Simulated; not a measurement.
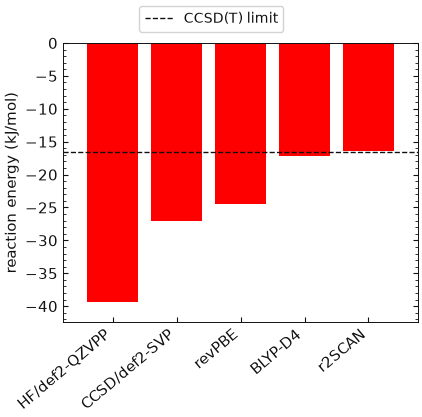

Electronic reaction energy of CH₄BClSe (CB(Cl)[SeH]) + H₂ ([H][H]) → BH₂SeCl (ClB[SeH]) + CH₄ (C) (SMILES in brackets) at several levels (functionals in def2-TZVPP unless a basis is named), isolated molecules at PBE0-D4 triple-zeta geometries, minima by their frequencies, no zero-point or thermal terms. The line is frozen-core CCSD(T) at the basis limit (MP2 extrapolated from triple and quadruple zeta, plus CCSD(T) less MP2 in a smaller set). No dispersion term is added to revPBE and r2SCAN. The distance of CCSD/def2-SVP to the limit includes basis error.

Q: What range do the values span, the line included?

A: From −39.3 kJ/mol (HF/def2-QZVPP) to −16.4 kJ/mol (r2SCAN).

Q: Give the values.

A:
| level | kJ/mol | less CCSD(T) limit |
| --- | --- | --- |
| HF/def2-QZVPP | −39.3 | −22.7 |
| CCSD/def2-SVP | −27.0 | −10.4 |
| revPBE | −24.4 | −7.8 |
| BLYP-D4 | −17.2 | −0.6 |
| r2SCAN | −16.4 | 0.2 |
| CCSD(T) limit | −16.6 | 0.0 |

Caveats: no scalar relativity up to krypton; outer-core shells are correlated without core-valence functions, which makes the correlated values less sure.
